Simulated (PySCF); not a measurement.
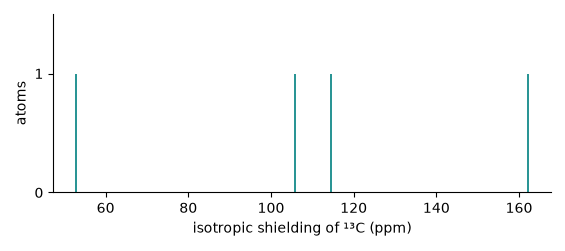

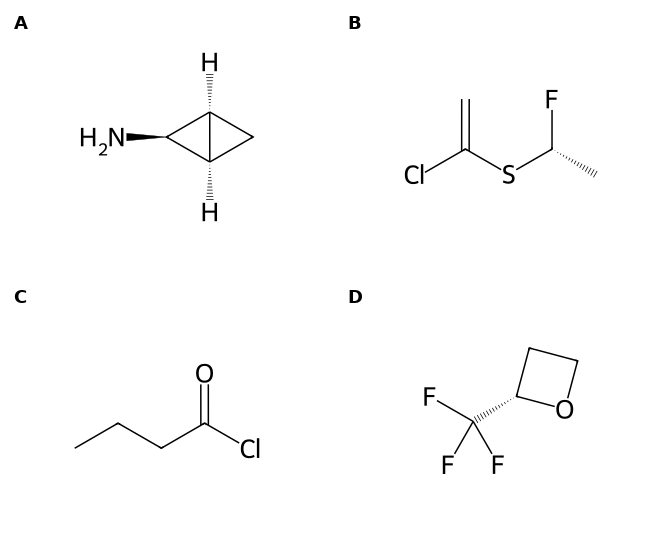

The sticks are computed shieldings of one of the molecules, for one fixed geometry (GFN2-xTB) with near-equal lines merged to their mean. Low shielding means a high chemical shift. Method: GIAO PBE0/pcSseg-1 NMR shielding, non-relativistic, gas phase (PySCF 2.14.0).

### Match the spectrum to a structure.

D, `FC(F)(F)[C@@H]1CCO1`. Its 4 C atoms give lines at 52.8, 105.7, 114.6, 162.2 ppm.

Cost: 4 timed runs behind this (PBE0/pcSseg-1 NMR shielding; inputs of 12 to 13 atoms) took 12 to 39 s of wall time each, on one thread of Arm Neoverse N1. The hosts were shared with other jobs.
